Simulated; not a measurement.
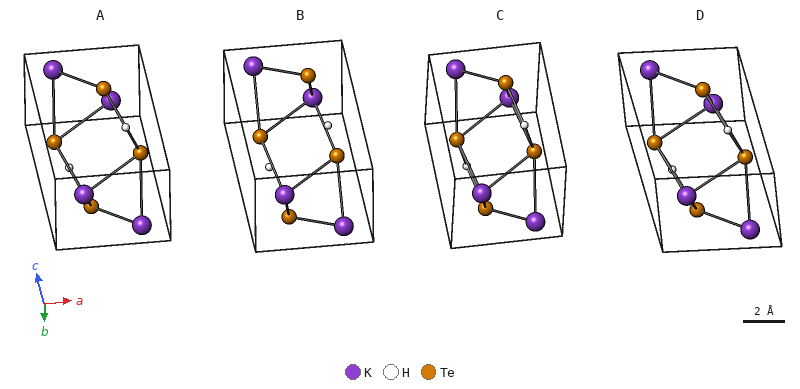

4 geometries from one relaxation of solid KTe$_{2}$H (a generated structure, set up in I4/mcm), in shuffled order. The picture is a ball-and-stick view of the cell of the calculation, seen from a free direction.

The start is a swapped structure.

Level of theory: DFT, PAW plane waves, r2SCAN. Settings: plane-wave cutoff 500 eV; k-point mesh 6 × 6 × 6; occupations cold; smearing width 0.0762 eV; no spin polarisation; cell and atoms relaxed; force threshold 0.03 eV/Å; at most 80 steps.

### Put them in the order of the run, from the start to the converged end.

B, C, A, D. They are steps 0, 2, 4, 10, at +340 meV per atom, +191 meV per atom, +51.5 meV per atom relative to the last. The energy falls by 340 meV per atom in 9 accepted moves (10 points after the start). The largest force component goes from 0.44 to 0.0014 eV/Å. The pressure goes from −3.35 to 0.00 GPa. At 1 point the geometry stayed and the basis and grid were re-selected for the new cell (energy shift of less than 0.05 meV per atom at most each time). The largest moves relative to the cell, 0.52 Å, are those of Te atoms. K and H stay in place. Cell: a = b = c 6.758 → 6.642 Å (−1.7 %), α 105.4° → 108.4°, β 105.4° → 108.4°, γ 118.0° → 111.7°. Volume −3.6 %. Among the contacts that change: Te–Te 4.064 → 2.809 Å, H–Te 2.676 → 2.334 Å, K–K 3.483 → 3.728 Å, K–Te 3.488 → 3.583 Å. Among the angles between lasting bonds that change: K–Te–K 151.3° → 135.9°, K–Te–K 112.3° → 100.2°, K–Te–K 59.9° → 62.7°. The space group stays I4/mcm (No. 140).

The run behind this (8 atoms in its input) needed 5.2 min on 2 threads of Arm Neoverse V1, with a peak memory of 1.3 GiB. The command was `dft run input.yaml --threads 2 --pin off --max-ram 2560MiB --backend cpu --events-out ev --progress --plain --runs-dir out`. The host was shared, so the time is rough. The program was a development build.
